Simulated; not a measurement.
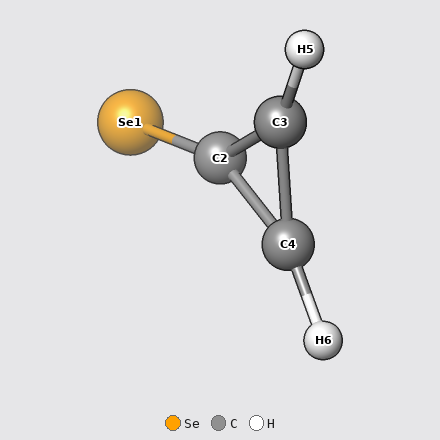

The system is C₃H₂Se (SMILES [Se]=c1cc1) with the probe HF; the picture shows it without the atoms that are moved over the map. The probe is moved over a plane parallel to the molecule's main plane, 2.50 Å above it. First axis: x of the probe's H atom. Second axis: y of the probe's H atom. Nothing is relaxed (molecule and probe rigid, the probe upright with H nearest the plane). Grid: 11 × 11 points; 87 points were computed and 34 follow by symmetry. Points are written as (first, second). Energies: kJ/mol, counted from the lowest grid point. Level of theory: RKS PBE-D4/def2-SVPD.

Range: x of the probe's H atom from −3.10 to 3.10 Å; y of the probe's H atom from −3.10 to 3.10 Å.

What will the energy surface look like?

Answer. The lowest grid point is at (1.86 Å, 0.00 Å). It is the only kind of minimum in the scanned range. The highest grid point, (−2.48 Å, −2.48 Å), lies 31.1 kJ/mol above the lowest. Fitted over the points near the minimum, the curvatures are about 0.024 and 0.17 eV/Å² along the soft and the stiff direction.

```
y of the probe's H atom ↓, x of the probe's H atom →  −3.10  −2.48  −1.86  −1.24  −0.62  0.00  0.62  1.24  1.86  2.48  3.10
                                                3.10   30.6   30.8   30.5   29.6   28.0  25.7  23.1  20.9  19.6  19.5  20.5
                                                2.48   30.9   31.1   30.8   29.7   27.4  24.2  20.3  16.8  14.9  15.1  17.2
                                                1.86   30.7   30.8   30.3   29.1   26.4  22.2  16.7  11.6   9.0   9.8  13.4
                                                1.24   30.1   29.7   28.8   27.6   25.1  20.1  13.1   6.6   3.5   5.4  10.6
                                                0.62   29.2   28.2   26.8   25.7   23.7  18.4  10.3   3.3   0.6   3.5   9.7
                                                0.00   28.8   27.5   25.8   24.8   23.2  17.8   9.3   2.3   0.0   3.4   9.8
                                               −0.62   29.2   28.2   26.8   25.7   23.7  18.4  10.3   3.3   0.6   3.5   9.7
                                               −1.24   30.1   29.7   28.8   27.6   25.1  20.1  13.1   6.6   3.5   5.4  10.6
                                               −1.86   30.7   30.8   30.3   29.1   26.4  22.2  16.7  11.6   9.0   9.8  13.4
                                               −2.48   30.9   31.1   30.8   29.7   27.4  24.2  20.3  16.8  14.9  15.1  17.2
                                               −3.10   30.6   30.8   30.5   29.6   28.0  25.7  23.1  20.9  19.6  19.5  20.5
```

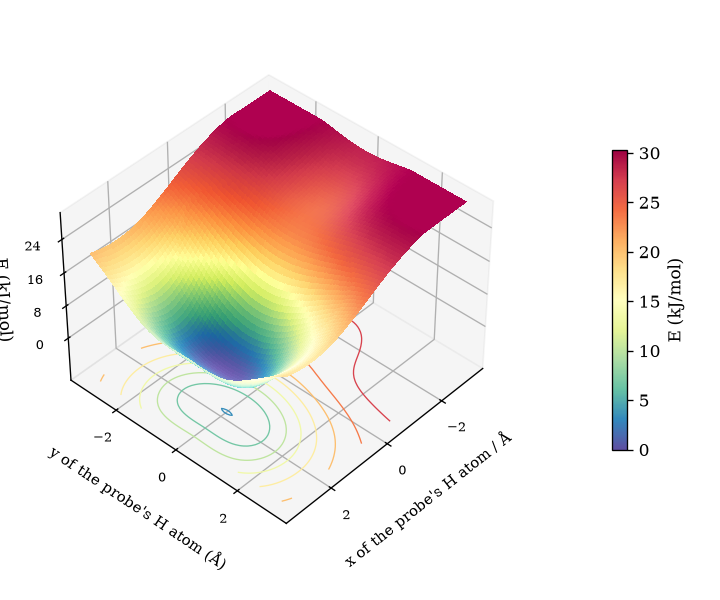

Drawn: a relief with its contours projected below, any walls above the top of the colour scale cut off. Between grid points the surface is interpolated.

The whole map (87 points run) took 7.5 min on 1 thread of Arm Neoverse V2 (shared host).
